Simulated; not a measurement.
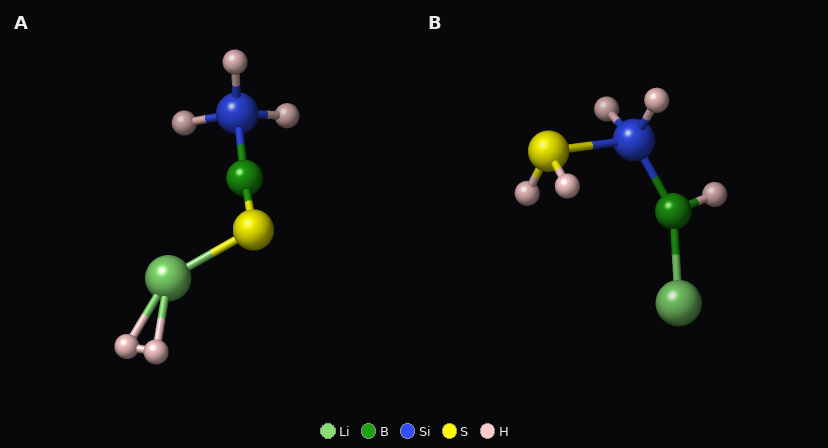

2 stationary structures of one formula. Charge +1, singlet. Geometries: PBE0-D4/def2-TZVP. Electronic energies: RHF-CCSD(T) (frozen core)/def2-TZVPP, without zero-point energy. No frequency run is at hand to confirm each as a minimum. Each is one conformer, not always the lowest.

> Which is lowest in energy, and by how much?

A is lowest; B lies 61.0 kcal/mol above it.

Give E(B) − E(A) in kcal/mol at these levels too: PBE0-D4/def2-TZVPP; B3LYP-D4/def2-TZVPP; PBE-D4/def2-TZVPP; PBE0-D4/def2-TZVP; ωB97M-V/def2-TZVPP; r2SCAN-D4/def2-TZVPP; RHF-CCSD(T) (frozen core)/def2-TZVPP.

| level | E(B) − E(A) (kcal/mol) |
| --- | --- |
| PBE0-D4/def2-TZVPP | +55.6 |
| B3LYP-D4/def2-TZVPP | +59.9 |
| PBE-D4/def2-TZVPP | +56.3 |
| PBE0-D4/def2-TZVP | +55.0 |
| ωB97M-V/def2-TZVPP | +57.9 |
| r2SCAN-D4/def2-TZVPP | +59.4 |
| RHF-CCSD(T) (frozen core)/def2-TZVPP | +61.0 |

Cost: 14 timed runs behind this (inputs of 9 atoms) took 1.9 s to 2.2 min of wall time each (median 4.5 s), on 2 threads of Arm Neoverse V2. The hosts were shared, so the times are rough. The program was a development build.
